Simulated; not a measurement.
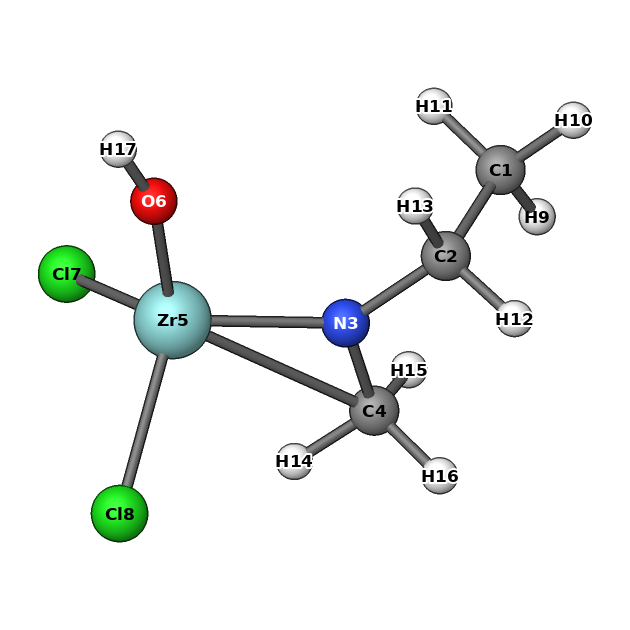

The questions are on Mulliken charges. The species is neutral and a spin singlet. The geometry was computed by an optimisation with PBE0-D4/def2-TZVP. No frequency run is at hand to confirm it as a minimum. Properties computed with RKS r2SCAN-D4/def2-TZVPP, core potentials on Zr.

List the Mulliken charges.

```
atom  value (e)
  C1      −0.15
  C2       0.07
  N3      −0.38
  C4      −0.04
 Zr5       1.09
  O6      −0.51
 Cl7      −0.34
 Cl8      −0.34
  H9       0.05
 H10       0.04
 H11       0.05
 H12       0.03
 H13       0.03
 H14       0.05
 H15       0.07
 H16       0.06
 H17       0.20
```

Mulliken values depend strongly on the basis set and can even reverse the polarity of a bond.

The r2SCAN-D4/def2-TZVPP single point behind this (17 atoms in its input) took 4 s of wall time on one NVIDIA H100 GPU, with 4 threads of AMD EPYC 7R13. The host and GPU were shared with other jobs. The program was a development build.
